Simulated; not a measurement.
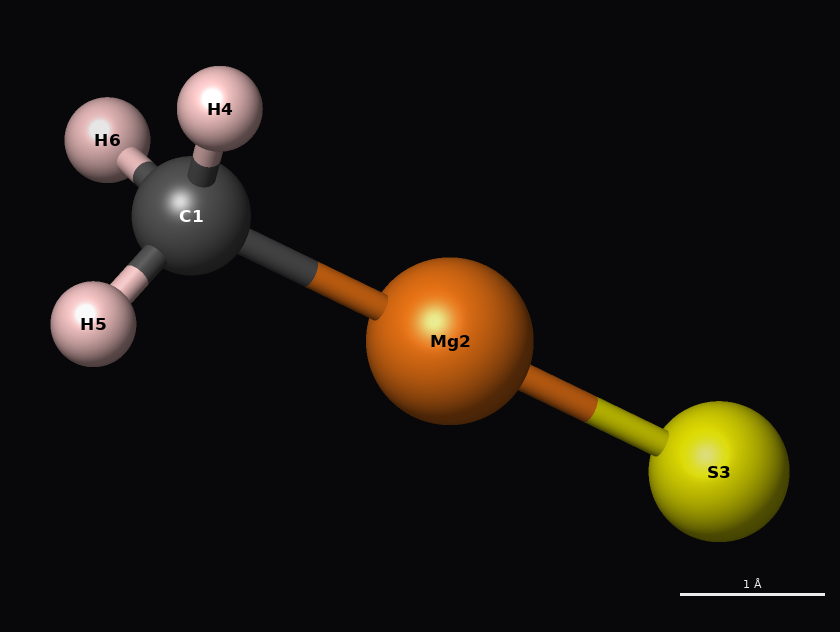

The atoms are numbered. Charge −1, singlet. Computed geometry: PBE-D4/def2-SVPD optimisation. No frequency run is at hand to confirm it as a minimum.

List the bonds and their lengths.

| bond | length (Å) |
| --- | --- |
| C1–Mg2 | 2.153 |
| C1–H4 | 1.113 |
| C1–H5 | 1.113 |
| C1–H6 | 1.113 |
| Mg2–S3 | 2.241 |

Time and hardware: the calculation behind this (6 atoms in its input) took 13 s of wall time on 2 threads of Arm Neoverse V2. The host was shared, and the program was a development build.
